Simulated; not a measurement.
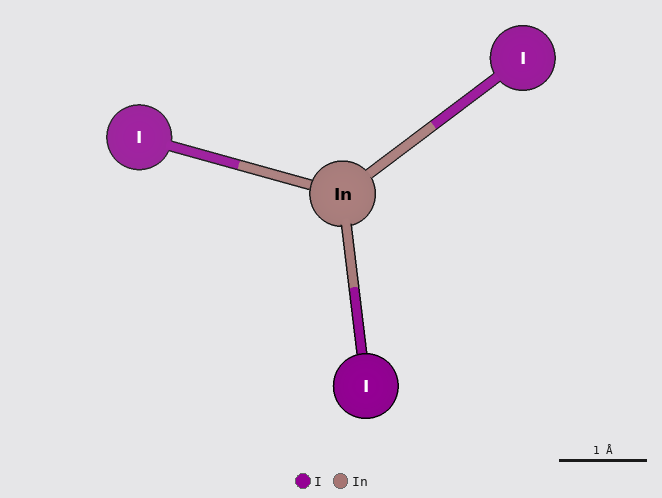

The picture shows the input geometry.

Input file:

```yaml
crystal:
  periodic: [false, false, false]
  atoms:
    - {symbol: I, position_ang: [-0.235819, 0.381793, 2.590381]}
    - {symbol: In, position_ang: [0.013575, -0.015241, -0.005198]}
    - {symbol: I, position_ang: [1.264670, -2.159136, -0.896868]}
    - {symbol: I, position_ang: [-0.986926, 1.732285, -1.708616]}
basis:
  gaussian: {orbitals: def2-SVP}
hamiltonian: {xc: {name: r2SCAN}, dispersion: d3bjatm}
md: {timestep: 0.5 fs, n_steps: 50, ensemble: nvt_nose_hoover, temperature: 700, initial_velocities: maxwell_boltzmann, seed: 816}
```

It was started with:

```sh
dft run in.yaml --threads 4 --pin off --events-out ev --progress --plain --max-ram 10444MiB
```

Output (its end):

```
mean field -29492.13778367 eV, -1083.8160730610 hartree, gradient 4.0e-5 eV, S^2 0.000000; 1 other end points of the search recorded, 0 dependent functions left out
the calculation of the forces begins
reference -29492.13779346 eV, -1083.8160734207 hartree; 48, 48 occupied and 56, 56 virtual orbitals, 1264 factors
md step    50: t =    25.00 fs  T =   354.7 K  F+E_penalty+E_count = -29492.19201783 eV  E_kin = 0.091697 eV  conserved = -29492.10102051 eV  (25 SCF iters)
Total energy: -29492.19202761 eV, -1083.8180664891 hartree
Atom 0 at    -0.244367     0.364568     2.644480 Å, force     0.076978    -0.045673    -0.495970 eV/Å
Atom 1 at     0.085563    -0.034859    -0.030515 Å, force    -0.902598     1.395661     0.640377 eV/Å
Atom 2 at     1.238020    -2.145088    -0.881445 Å, force     0.618180    -1.067091    -0.443802 eV/Å
Atom 3 at    -1.016860     1.753211    -1.755232 Å, force     0.207440    -0.282896     0.299395 eV/Å
Dipole moment:     0.112432    -0.131235    -0.072402 e Å
```

Self-consistency was reached.

Cost: a run of the calculation behind this (4 atoms in its input) took 2 min (wall time) on 4 threads of Intel Xeon at 2.7 GHz. The host was shared with other jobs. The program was a development build.
